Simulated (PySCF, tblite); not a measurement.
# C4H14GaNO: geometry, infrared bands and NMR shifts

Aim: predict the infrared bands and NMR shifts of C4H14GaNO (`CCO[C@H](C)[GaH2-][NH3+]`).

The runs use tblite 0.8.0 and PySCF 2.14.0, with density-fitted response routines of our own; the level of theory stands in each step. All values are computed, except where a source is named. Atoms count from 0, in the outputs and in this text.

## Step 1: The molecule as given

21 atoms, charge 0, multiplicity 1; geometry from: force field or distance geometry start.

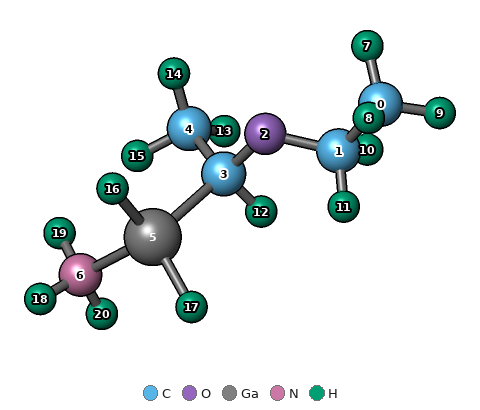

The starting geometry (carbon blue, oxygen purple, gallium grey, nitrogen pink, hydrogen teal), atoms numbered; sticks join atoms by distance.

## Step 2: Optimising the geometry with GFN2-xTB

What the job is given:

```
{"job": {"kind": "relax", "xc": "GFN2-xTB", "basis": "xTB"}, "charge": 0, "multiplicity": 1}
C     -3.372100     0.671800     0.135000
C     -2.120600    -0.117800    -0.174100
O     -1.005700     0.345300     0.508800
C      0.168900    -0.313200     0.277100
C      0.733300    -0.987900     1.522500
Ga     1.505200     0.813000    -0.676900
N      3.264000     0.025200    -0.617600
H     -3.472900     0.716700     1.252400
H     -3.360700     1.663700    -0.311300
H     -4.245200     0.107000    -0.273300
H     -2.350000    -1.180100    -0.045000
H     -1.940600     0.031500    -1.247400
H     -0.073200    -1.135900    -0.420200
H      0.405000    -2.041400     1.535300
H      0.540900    -0.414100     2.446800
H      1.846400    -1.012500     1.406300
H      1.561800     2.245700     0.057900
H      1.149900     0.953700    -2.237500
H      3.935200     0.728900    -0.968100
H      3.499800    -0.293900     0.367000
H      3.321800    -0.788900    -1.228700
```

Launch:

```console
$ OMP_NUM_THREADS=1 python probes_run.py task.json out
```

The driver reads the jobs from task.json and runs them one after another.

Standard output:

```text
step      E/eV     max force
  0    -648.05969    2.786
  1    -648.41462    2.123
  2    -648.58933    1.293
  3    -648.69168    0.748
  4    -648.76566    0.666
  5    -648.81097    0.526
  6    -648.83247    0.332
  7    -648.84955    0.349
  8    -648.86466    0.323
  9    -648.87491    0.287
 10    -648.88373    0.236
 11    -648.89357    0.232
 12    -648.90348    0.264
 13    -648.91266    0.375
 14    -648.92175    0.355
 15    -648.93126    0.247
 16    -648.94079    0.225
 17    -648.95012    0.260
 18    -648.95998    0.360
 19    -648.97178    0.344
 20    -648.98735    0.357
 21    -649.01029    0.486
 22    -649.04679    0.673
 23    -649.10070    0.656
 24    -649.15556    0.674
 25    -649.19372    0.650
 26    -649.19180    0.723
 27    -649.23075    0.294
 28    -649.23854    0.230
 29    -649.25104    0.315
 30    -649.25875    0.283
 31    -649.26832    0.194
 32    -649.27428    0.201
 33    -649.28055    0.190
 34    -649.28758    0.186
 35    -649.29441    0.165
 36    -649.29973    0.164
 37    -649.30398    0.179
 38    -649.30774    0.233
 39    -649.31146    0.219
 40    -649.31497    0.186
 41    -649.31866    0.131
 42    -649.32137    0.115
 43    -649.32454    0.112
 44    -649.32663    0.099
 45    -649.32867    0.101
 46    -649.33081    0.110
 47    -649.33326    0.138
 48    -649.33581    0.125
 49    -649.33848    0.101
 50    -649.34113    0.108
 51    -649.34350    0.100
 52    -649.34537    0.113
 53    -649.34713    0.101
 54    -649.34929    0.099
 55    -649.35195    0.121
 56    -649.35479    0.125
 57    -649.35768    0.112
 58    -649.36031    0.113
 59    -649.36288    0.107
 60    -649.36530    0.110
 61    -649.36755    0.117
 62    -649.36933    0.112
 63    -649.37152    0.091
 64    -649.37408    0.091
 65    -649.37586    0.099
 66    -649.37756    0.096
 67    -649.37901    0.094
 68    -649.38044    0.073
 69    -649.38164    0.078
 70    -649.38263    0.064
 71    -649.38341    0.054
 72    -649.38395    0.053
 73    -649.38443    0.055
 74    -649.38493    0.060
 75    -649.38572    0.053
 76    -649.38631    0.061
 77    -649.38688    0.047
 78    -649.38731    0.045
 79    -649.38769    0.040
 80    -649.38800    0.037
 81    -649.38825    0.034
 82    -649.38843    0.031
 83    -649.38860    0.028
 84    -649.38880    0.031
 85    -649.38906    0.035
 86    -649.38936    0.038
 87    -649.38967    0.031
 88    -649.39001    0.033
 89    -649.39034    0.034
 90    -649.39060    0.029
 91    -649.39078    0.026
 92    -649.39092    0.026
 93    -649.39109    0.029
 94    -649.39131    0.030
 95    -649.39154    0.038
 96    -649.39176    0.035
 97    -649.39198    0.031
 98    -649.39225    0.033
 99    -649.39254    0.035
100    -649.39277    0.030
101    -649.39293    0.025
102    -649.39307    0.028
103    -649.39322    0.028
104    -649.39337    0.023
105    -649.39348    0.021
106    -649.39358    0.022
107    -649.39372    0.026
108    -649.39391    0.032
109    -649.39413    0.034
110    -649.39437    0.033
111    -649.39465    0.047
112    -649.39502    0.052
113    -649.39545    0.047
114    -649.39582    0.040
115    -649.39605    0.027
116    -649.39618    0.025
117    -649.39626    0.021
118    -649.39636    0.027
119    -649.39646    0.022
120    -649.39654    0.017
121    -649.39659    0.014
122    -649.39663    0.013
123    -649.39667    0.013
124    -649.39673    0.014
125    -649.39680    0.018
126    -649.39686    0.021
127    -649.39691    0.021
128    -649.39697    0.018
129    -649.39706    0.021
130    -649.39718    0.023
131    -649.39729    0.023
132    -649.39739    0.020
133    -649.39748    0.020
134    -649.39761    0.022
135    -649.39776    0.029
136    -649.39794    0.032
137    -649.39816    0.030
138    -649.39842    0.045
139    -649.39879    0.061
140    -649.39931    0.072
141    -649.40009    0.074
142    -649.40124    0.091
143    -649.40286    0.112
144    -649.40037    0.278
145    -649.40618    0.105
146    -649.40773    0.102
147    -649.40940    0.252
148    -649.41169    0.096
149    -649.41285    0.084
150    -649.41421    0.193
151    -649.41609    0.065
152    -649.41669    0.058
153    -649.41709    0.125
154    -649.41806    0.038
155    -649.41847    0.037
156    -649.41971    0.064
157    -649.42019    0.053
158    -649.42113    0.064
159    -649.42186    0.061
160    -649.42232    0.065
161    -649.42302    0.075
162    -649.42389    0.085
163    -649.42488    0.069
164    -649.42596    0.092
165    -649.42703    0.081
166    -649.42804    0.064
167    -649.42855    0.110
168    -649.42931    0.101
169    -649.42992    0.068
170    -649.43040    0.040
171    -649.43073    0.033
172    -649.43100    0.030
173    -649.43146    0.038
174    -649.43198    0.050
175    -649.43249    0.064
176    -649.43295    0.065
177    -649.43355    0.057
178    -649.43502    0.090
179    -649.43598    0.084
180    -649.43681    0.059
181    -649.43718    0.070
182    -649.43772    0.054
183    -649.43844    0.056
184    -649.43907    0.047
185    -649.43956    0.036
186    -649.43984    0.031
187    -649.44008    0.035
188    -649.44031    0.043
189    -649.44056    0.034
190    -649.44083    0.034
191    -649.44118    0.038
192    -649.44166    0.051
193    -649.44226    0.059
194    -649.44283    0.055
195    -649.44323    0.036
196    -649.44342    0.024
197    -649.44358    0.028
198    -649.44372    0.023
199    -649.44383    0.021
200    -649.44393    0.021
201    -649.44405    0.026
202    -649.44419    0.025
203    -649.44432    0.023
204    -649.44443    0.025
205    -649.44453    0.025
206    -649.44467    0.023
207    -649.44481    0.023
208    -649.44492    0.021
209    -649.44501    0.019
210    -649.44510    0.020
211    -649.44519    0.018
212    -649.44529    0.019
213    -649.44539    0.019
214    -649.44547    0.022
215    -649.44555    0.022
216    -649.44565    0.022
217    -649.44575    0.018
218    -649.44584    0.023
219    -649.44592    0.022
220    -649.44600    0.021
221    -649.44610    0.024
222    -649.44621    0.018
223    -649.44630    0.016
224    -649.44637    0.015
225    -649.44642    0.017
226    -649.44647    0.016
227    -649.44650    0.010
228    -649.44652    0.010
229    -649.44655    0.010
```

Hardware: 1 thread of Arm Neoverse N1, shared host.

Step by step: (not every step is listed)

```csv
step,energy from step 0 (eV),largest force (eV/Å)
0,0.0000,2.7861
1,-0.3549,2.1225
2,-0.5296,1.2935
3,-0.6320,0.7478
4,-0.7060,0.6658
5,-0.7513,0.5264
6,-0.7728,0.3317
7,-0.7899,0.3489
8,-0.8050,0.3226
29,-1.1913,0.3149
50,-1.2814,0.1081
71,-1.3237,0.0536
92,-1.3312,0.0265
113,-1.3358,0.0471
134,-1.3379,0.0220
155,-1.3588,0.0366
176,-1.3733,0.0652
197,-1.3839,0.0277
218,-1.3861,0.0227
224,-1.3867,0.0146
225,-1.3867,0.0174
226,-1.3868,0.0158
227,-1.3868,0.0105
228,-1.3868,0.0103
229,-1.3869,0.0100
```

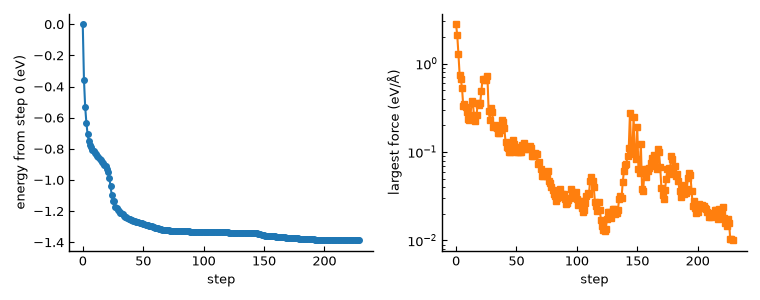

Energy and largest force along the relaxation.

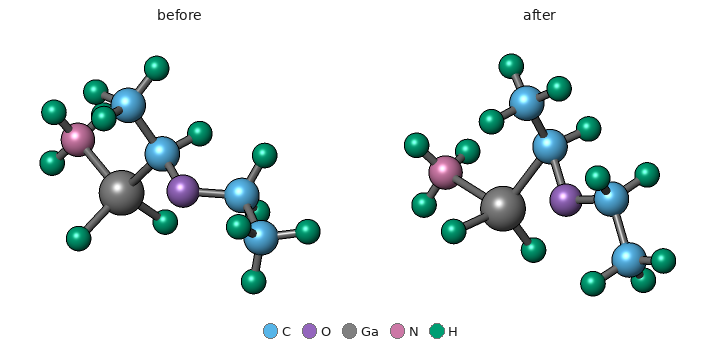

Before and after, at one scale.

Distances of close pairs at the start and the end, largest changes first:

```csv
bond,before (Å),after (Å),change (Å)
O2–Ga5,2.816,2.109,-0.707
Ga5–N6,1.928,2.238,+0.310
O2–C3,1.366,1.470,+0.103
Ga5–H16,1.611,1.543,-0.068
Ga5–H17,1.607,1.542,-0.065
N6–H19,1.062,1.018,-0.044
C0–H7,1.123,1.088,-0.035
C0–H9,1.117,1.087,-0.030
```

The final coordinates are the input of the step that follows.

## Step 3: Infrared spectrum with GFN2-xTB

What the job is given:

```
{"job": {"kind": "ir", "xc": "GFN2-xTB", "basis": "xTB"}, "charge": 0, "multiplicity": 1}
C     -3.000595     0.927845    -0.198076
C     -2.100569    -0.226618     0.209814
O     -0.755865     0.169376     0.017128
C      0.285696    -0.866897     0.052618
C      0.399295    -1.509573     1.430880
Ga     1.181080     0.858397    -0.453282
N      3.374221     0.531219    -0.754400
H     -2.754407     1.807202     0.392816
H     -2.840875     1.164868    -1.247628
H     -4.044455     0.669540    -0.041469
H     -2.270219    -0.482573     1.264751
H     -2.308603    -1.114201    -0.406220
H      0.009432    -1.644983    -0.677102
H     -0.491861    -2.080976     1.699609
H      0.561892    -0.739128     2.185190
H      1.251824    -2.188220     1.437682
H      1.377108     1.875082     0.690474
H      0.931375     1.390873    -1.878664
H      3.794661     1.403499    -1.065981
H      3.831151     0.250497     0.110390
H      3.560794    -0.178284    -1.459594
```

Standard output:

```text
mode    cm-1     km/mol
  1      48.1     11.25
  2      69.5     10.56
  3      75.1      3.32
  4      86.9      4.38
  5     110.5      1.16
  6     120.4      3.16
  7     155.3      0.65
  8     205.6      1.65
  9     220.7      1.18
 10     264.3     32.04
 11     286.7      2.77
 12     292.0     42.53
 13     345.0      9.60
 14     359.7     59.14
 15     426.3    153.08
 16     477.1     56.79
 17     546.7     64.25
 18     556.1     13.48
 19     618.8    246.99
 20     705.1    416.40
 21     834.9     24.53
 22     845.7      6.94
 23     943.1     14.88
 24     962.6     15.96
 25    1039.7     38.10
 26    1078.8     48.03
 27    1087.9      9.55
 28    1120.7     28.48
 29    1148.2      6.19
 30    1196.9     41.14
 31    1206.2    236.34
 32    1246.9      0.47
 33    1308.6      9.07
 34    1335.8      2.10
 35    1394.8      1.93
 36    1400.0      6.17
 37    1474.4      3.51
 38    1484.8      2.15
 39    1492.7     40.40
 40    1493.3      1.96
 41    1494.2     22.90
 42    1495.4     14.50
 43    1503.2      0.89
 44    1712.7    113.88
 45    1756.5    639.28
 46    2815.9    101.66
 47    2865.3     60.33
 48    2893.1     49.27
 49    2963.7     86.09
 50    2992.9     29.88
 51    3006.1     39.82
 52    3035.5     27.61
 53    3039.1     14.98
 54    3043.3     43.14
 55    3364.8     38.05
 56    3387.7      7.17
 57    3391.8      9.49
```

Which atoms move in the most intense modes:

```csv
cm⁻¹,km/mol,atoms
426,153.1,"H17 21 %, H16 19 %, H19 11 %, Ga5 10 %"
619,247.0,"H16 49 %, H17 44 %"
705,416.4,"H17 48 %, H16 48 %"
1206,236.3,"H19 27 %, H20 27 %, H18 27 %, N6 15 %"
1713,113.9,"H16 57 %, H17 43 %"
1756,639.3,"H17 56 %, H16 42 %"
2816,101.7,H12 93 %
2964,86.1,H13 90 %
```

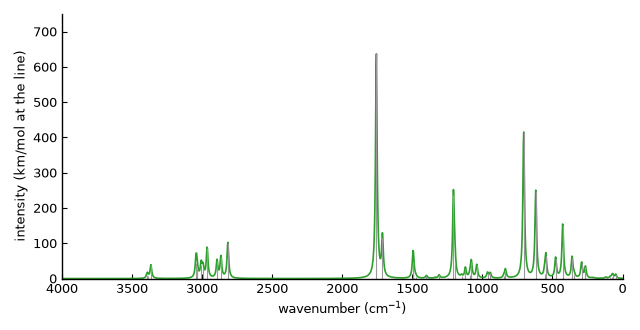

The infrared spectrum from these modes, unscaled. Lines are broadened to a width of 14 cm⁻¹ (Lorentzian).

## Step 4: Nuclear shieldings: PBE0/pcSseg-1

The job, as its differences from that of step 3:

```diff
@@ -1,2 +1,2 @@
-{"job": {"kind": "ir", "xc": "GFN2-xTB", "basis": "xTB"}, "charge": 0, "multiplicity": 1}
+{"job": {"kind": "nmr", "xc": "PBE0", "basis": "pcSseg-1"}, "charge": 0, "multiplicity": 1}
 C     -3.000595     0.927845    -0.198076
```

Level: GIAO PBE0/pcSseg-1 NMR shielding, non-relativistic, gas phase.

Standard output:

```text
coarse grid: 73048 points
cycle   1  E = -2214.6860682363  dE = -9.278e-02  |g| = 1.083e+00  |ddm| = 3.906e+00
cycle   2  E = -2214.5867575510  dE =  9.931e-02  |g| = 1.328e+00  |ddm| = 1.520e+00
cycle   3  E = -2214.8141292782  dE = -2.274e-01  |g| = 1.944e-01  |ddm| = 1.032e+00
cycle   4  E = -2214.8200634352  dE = -5.934e-03  |g| = 7.168e-02  |ddm| = 1.615e-01
cycle   5  E = -2214.8208123326  dE = -7.489e-04  |g| = 1.284e-02  |ddm| = 5.650e-02
cycle   6  E = -2214.8208420855  dE = -2.975e-05  |g| = 3.366e-03  |ddm| = 1.340e-02
cycle   7  E = -2214.8208446474  dE = -2.562e-06  |g| = 7.101e-04  |ddm| = 2.841e-03
final grid: 155536 points
cycle   8  E = -2214.8208530562  dE = -3.215e-08  |g| = 7.799e-04  |ddm| = 2.124e-03
cycle   9  E = -2214.8208529759  dE =  8.032e-08  |g| = 9.733e-04  |ddm| = 1.522e-03
cycle  10  E = -2214.8208532051  dE = -2.293e-07  |g| = 7.861e-05  |ddm| = 8.524e-04
cycle  11  E = -2214.8208532064  dE = -1.271e-09  |g| = 1.515e-05  |ddm| = 6.960e-05
cycle  12  E = -2214.8208532064  dE = -5.139e-11  |g| = 3.867e-06  |ddm| = 1.582e-05
converged SCF energy = -2214.8208532064

GIAO shielding tensors (ppm)
atom      isotropic    diamagn.    paramagn.     s11        s22        s33       span
  0 C      169.445     247.400     -77.955    154.032    168.293    186.009     31.977
  1 C      117.575     243.897    -126.322     77.468    108.064    167.193     89.725
  2 O      288.001     406.873    -118.872    247.849    283.076    333.077     85.228
  3 C      110.240     252.513    -142.273     76.195     86.717    167.808     91.613
  4 C      165.266     249.070     -83.803    148.118    163.434    184.247     36.129
  5 Ga    1600.263    2640.795   -1040.532   1415.002   1570.456   1815.331    400.329
  6 N      234.906     316.446     -81.540    226.861    233.685    244.172     17.312
  7 H       30.347      30.513      -0.166     26.129     29.278     35.635      9.507
  8 H       30.254      30.541      -0.286     26.202     29.209     35.353      9.151
  9 H       30.772      27.349       3.423     26.483     27.664     38.171     11.688
 10 H       27.474      31.624      -4.151     21.722     28.194     32.505     10.783
 11 H       28.711      31.713      -3.002     24.262     28.216     33.655      9.392
 12 H       28.191      34.759      -6.568     24.550     28.471     31.553      7.002
 13 H       29.517      31.263      -1.747     24.704     28.409     35.437     10.733
 14 H       30.226      32.086      -1.860     26.103     29.357     35.218      9.114
 15 H       30.482      30.652      -0.170     26.339     28.333     36.774     10.435
 16 H       27.869      32.104      -4.236     20.826     24.721     38.059     17.232
 17 H       27.807      31.966      -4.159     20.245     24.607     38.568     18.324
 18 H       30.236      28.058       2.177     24.002     26.198     40.506     16.504
 19 H       30.096      29.415       0.681     23.725     27.073     39.490     15.765
 20 H       30.178      29.364       0.814     24.039     26.680     39.815     15.776
```

Run time: 78 s. Hardware: 1 thread of Arm Neoverse N1, shared host; peak memory 1.1 GiB.

Shifts follow as δ = σ(reference) − σ, with reference shieldings (ppm) from runs at the same level and on the same kind of geometry: 1H TMS 31.72, 13C TMS 186.9, 15N NH3 267.7, 17O H2O 336.1. The references are single molecules in the gas phase, so shifts against H2O, NH3, PH3, H3PO4 or CFCl3 are not on the usual liquid scales and can be off by tens of ppm. Atoms listed in one row are averaged.

```csv
atoms,environment,σ (ppm),δ (ppm)
C3,sp3 CH bonded to Ga and O,110.2,76.7
C1,sp3 CH2 bonded to O,117.6,69.3
C4,methyl carbon,165.3,21.7
C0,methyl carbon,169.4,17.5
H10,hydrogen on an sp3 CH2 bonded to O,27.47,4.24
H17,,27.81,3.91
H16,,27.87,3.85
H12,hydrogen on an sp3 CH bonded to Ga and O,28.19,3.53
H11,hydrogen on an sp3 CH2 bonded to O,28.71,3.01
"H13, H14, H15",hydrogen on a methyl carbon,30.07,1.64
"H18, H19, H20",hydrogen on a donor nitrogen of a Lewis adduct,30.17,1.55
"H7, H8, H9",hydrogen on a methyl carbon,30.46,1.26
O2,,288.0,48.1
Ga5,,1600,–
N6,donor nitrogen of a Lewis adduct,234.9,32.8
```

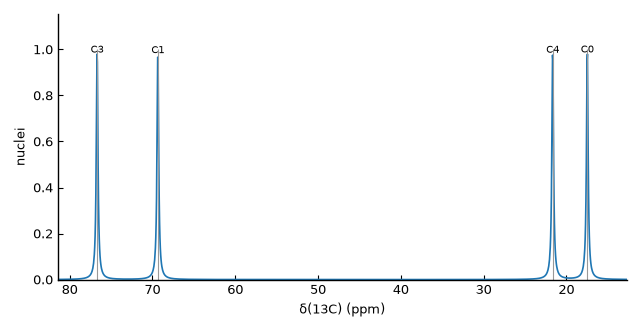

13C lines at the computed shifts, without couplings. Lines are broadened to a width of 0.24 ppm (Lorentzian).

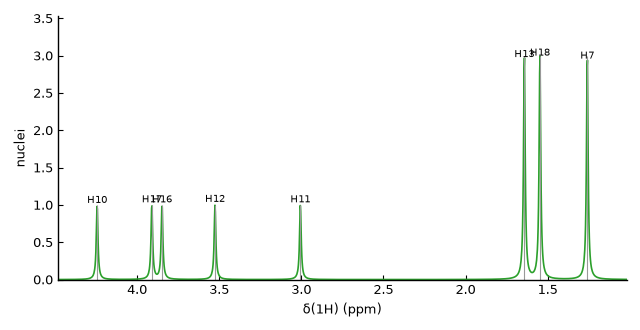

1H lines at the computed shifts, without couplings. Lines are broadened to a width of 0.01 ppm (Lorentzian).

Charges from the same density, by scheme (e):

```csv
atoms,Mulliken,IAO,Hirshfeld,ESP fit
C0,-0.28,-0.42,-0.12,-0.48
C1,0.05,-0.04,0.01,0.24
O2,-0.61,-0.36,-0.11,-0.23
C3,-0.34,-0.21,-0.09,-0.18
C4,-0.22,-0.42,-0.14,-0.17
Ga5,0.62,0.39,0.25,0.47
N6,-0.48,-0.60,-0.18,-0.64
```

IAO charges:

C0 -0.42; C1 -0.04; O2 -0.36; C3 -0.21; C4 -0.42; Ga5 0.39; N6 -0.60; H7 0.15; H8 0.15; H9 0.14; H10 0.12; H11 0.12; H12 0.11; H13 0.13; H14 0.14; H15 0.14; H16 -0.18; H17 -0.18; H18 0.28; H19 0.27; H20 0.27

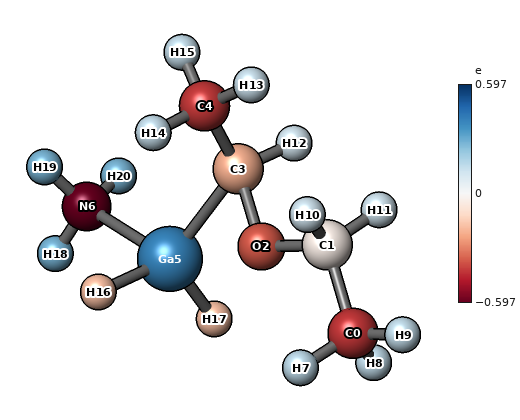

IAO charges, as colours on the atoms.

Mayer bond orders: C0–C1 1.07, C1–O2 0.88, O2–C3 0.75, C3–C4 1.04, C3–Ga5 0.65, Ga5–N6 0.27.

## Step 5: What came out

```
                                                              quantity                                               value
                             strongest single infrared mode (GFN2-xTB)                               1756 cm⁻¹, 639 km/mol
                                          zero-point energy (GFN2-xTB)                                      107.0 kcal/mol
                                13C shifts against TMS (PBE0/pcSseg-1)                          76.7, 69.3, 21.7, 17.5 ppm
1H shifts against TMS (PBE0/pcSseg-1, means over atoms taken as alike)  4.24, 3.91, 3.85, 3.53, 3.01, 1.64, 1.55, 1.26 ppm
                                17O shifts against H2O (PBE0/pcSseg-1)                                            48.1 ppm
                                15N shifts against NH3 (PBE0/pcSseg-1)                                            32.8 ppm
                                      shieldings of Ga (PBE0/pcSseg-1)                                      Ga5 1600.3 ppm
```

In words: Relaxing lowered the energy by 1.387 eV in 229 steps; the close pair that moved most is O2–Ga5, from 2.816 to 2.109 Å. No mode is imaginary among the 57: a minimum at this level. The strongest single mode, at 1756 cm⁻¹, moves mainly H17 and H16. GFN2-xTB is a fitted tight-binding method: band positions and strengths are rough. Its intensities can rank the bands wrongly. At PBE0/pcSseg-1: The largest span, 400 ppm, is at Ga5, where the paramagnetic term is -1041 ppm. Spin-orbit coupling is left out, which matters for shieldings and couplings at and beside the heavy atoms.
